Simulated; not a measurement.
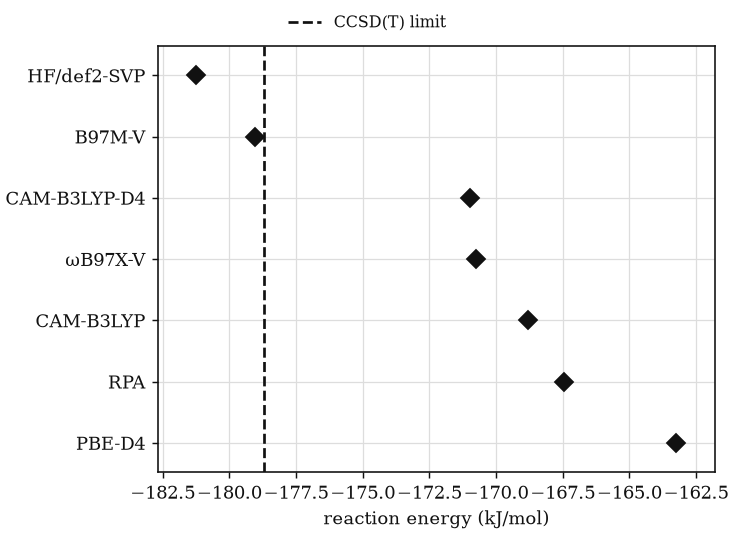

Electronic reaction energy of CH₅AlBF (C[B](F)[AlH2]) + SnH₄S ([SH][SnH3]) → AlSnH₅S ([AlH2][S][SnH3]) + CH₄BF (CBF) (SMILES in brackets) at several levels (functionals in def2-TZVPP unless a basis is named), isolated molecules at PBE0-D4 triple-zeta geometries, minima by their frequencies, no zero-point or thermal terms. The line is frozen-core CCSD(T) at the basis limit (MP2 extrapolated from triple and quadruple zeta, plus CCSD(T) less MP2 in a smaller set). RPA holds a correlation term that converges slowly with the basis, so part of the distance to the limit is basis error. No dispersion term is added to CAM-B3LYP. The distance of HF/def2-SVP to the limit includes basis error. Core potentials past Kr.

Q: What range do the values span, the line included?

A: From −181.2 kJ/mol (HF/def2-SVP) to −163.2 kJ/mol (PBE-D4).

Q: Give the values.

A:
```tsv
level	kJ/mol	less CCSD(T) limit
HF/def2-SVP	−181.2	−2.5
B97M-V	−179.0	−0.3
CAM-B3LYP-D4	−171.0	7.7
ωB97X-V	−170.7	8.0
CAM-B3LYP	−168.8	9.9
RPA	−167.5	11.2
PBE-D4	−163.2	15.5
CCSD(T) limit	−178.7	0.0
```

Known limits of this run: outer-core shells are correlated without core-valence functions, which makes the correlated values less sure; spin-orbit coupling is left out, and with Sn it can shift these values.
